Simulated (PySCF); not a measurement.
# Atomic calculation for Ne³⁺

- system: Ne³⁺, configuration 1s2 2s2 2p3, multiplicity 4.
- method: unrestricted PBE0, x2c-TZVPPall plus 1 even-tempered diffuse shell per l, spin-free X2C-1e, Gaussian nucleus (PySCF)

**Input file**
```python
from pyscf import gto, scf, dft, mp, cc
import basis_set_exchange as bse
mol = gto.M(atom="Ne 0 0 0", charge=3, spin=3, symmetry="D2h",
            basis=gto.basis.parse(bse.get_basis("x2c-TZVPPall", elements=["Ne"], fmt="nwchem", augment_diffuse=1)),
            nucmod="G")
mf = dft.UKS(mol, xc="PBE0").sfx2c1e()
mf.irrep_nelec = {'Ag': (2, 2), 'B1u': (1, 0), 'B2u': (1, 0), 'B3u': (1, 0)}
mf.kernel()
```

The script is an equivalent of what the driver set up; the driver started from orbitals of its own, so the log can be shorter than this script's would be, and it computed the properties (radii, ⟨L²⟩, response) afterwards. It held the occupations shell by shell, which the script's counts by irreducible representation don't always enforce.

**The program's output (extracts)**
```
damping factor = 0
level_shift factor = 0
DIIS = <class 'pyscf.scf.diis.CDIIS'>
diis_start_cycle = 1
diis_space = 10
diis_damp = 0
SCF conv_tol = 1e-09
SCF conv_tol_grad = None
number electrons alpha = 5  beta = 2
XC functionals = PBE0
    C. Adamo and V. Barone.,  J. Chem. Phys. 110, 6158 (1999)
    M. Ernzerhof and G. E. Scuseria.,  J. Chem. Phys. 110, 5029 (1999)
cycle= 1 E= -124.368473954027  delta_E= -0.00156  |g|= 0.00491  |ddm|= 0.0406
cycle= 2 E= -124.368479715652  delta_E= -5.76e-06  |g|= 0.00048  |ddm|= 0.00269
cycle= 3 E= -124.368479776055  delta_E= -6.04e-08  |g|= 2.19e-05  |ddm|= 0.000287
cycle= 4 E= -124.368479776143  delta_E= -8.81e-11  |g|= 3.1e-06  |ddm|= 1.25e-05
converged SCF energy = -124.368479776143  <S^2> = 3.7512079  2S+1 = 4.0006039
```

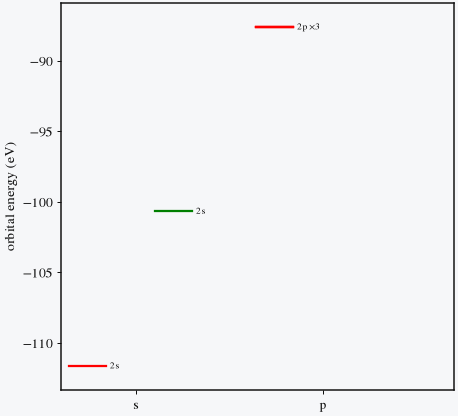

**Figure 1.** Orbital energies of the mean field, from the top down to −111.6 eV, by angular momentum, α spin at the left of each column and β at the right; ×n counts the orbitals under one label. The highest filled orbital is 2p α at −87.6 eV, the lowest empty one p β at −71.5 eV.

**Summary**

```
      quantity                      value
       outcome                  converged
  total energy        −124.368480 hartree
          ⟨S²⟩                      3.751
SCF iterations                          4
      hardware  1 CPU thread, shared host
```
